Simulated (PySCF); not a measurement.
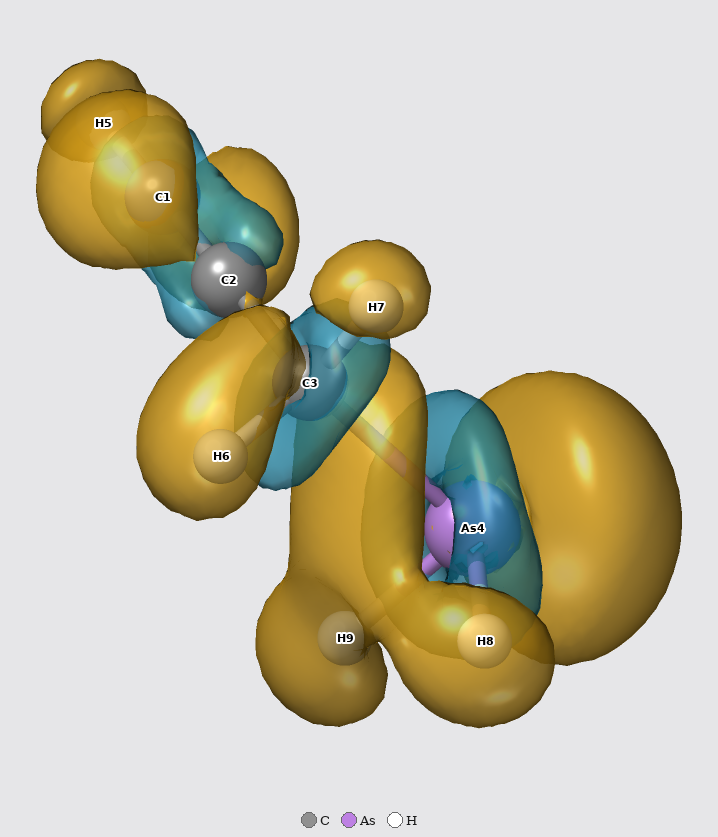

*C₃H₅As, SMILES `C#CC[AsH2]`. Fukui function f⁻ = ρ(N) − ρ(N−1) at fixed geometry, surfaces at ±0.02 e/Å³ (yellow positive, teal negative).*

Method: M06-2X/def2-SVPD; geometry: GFN2-xTB; program: PySCF. No frequency check shows the geometry to be a minimum. GFN2-xTB bond lengths at metals and heavier atoms can be off by up to 0.1 Å and shapes distorted, which carries into these values.

Coordinates in Å:

```
C1      -2.7944   -0.5135   -0.0015
C2      -1.8163    0.1783    0.0015
C3      -0.6165    0.9767    0.0150
As4      1.0127   -0.1895   -0.0578
H5      -3.6682   -1.0941   -0.0042
H6      -0.5917    1.5967    0.9155
H7      -0.6040    1.6320   -0.8630
H8       1.9252    0.9179    0.4031
H9       0.8829   -0.6464    1.3669
```

### On which atoms does the density change most on removal of an electron?

f⁻ (Hirshfeld-condensed) is largest on As4 (0.40); the vertical ionisation energy is 9.53 eV (the stability of the cation's solution wasn't checked). Condensed values hint at sites of electrophilic attack but needn't mark the atom that reacts. Orbital relaxation makes it negative in places (0.16 e in all).

```tsv
atom	f⁻	charge
C1	+0.16	−0.13
C2	+0.05	−0.05
C3	+0.08	−0.11
As4	+0.40	+0.16
H5	+0.05	+0.09
H6	+0.06	+0.06
H7	+0.04	+0.06
H8	+0.08	−0.04
H9	+0.08	−0.03
```

The PySCF run took 4.9 min on 1 thread of Intel(R) Xeon(R) Processor @ 2.50GHz (Skylake/Cascade Lake) (shared host), peak memory 0.71 GiB.
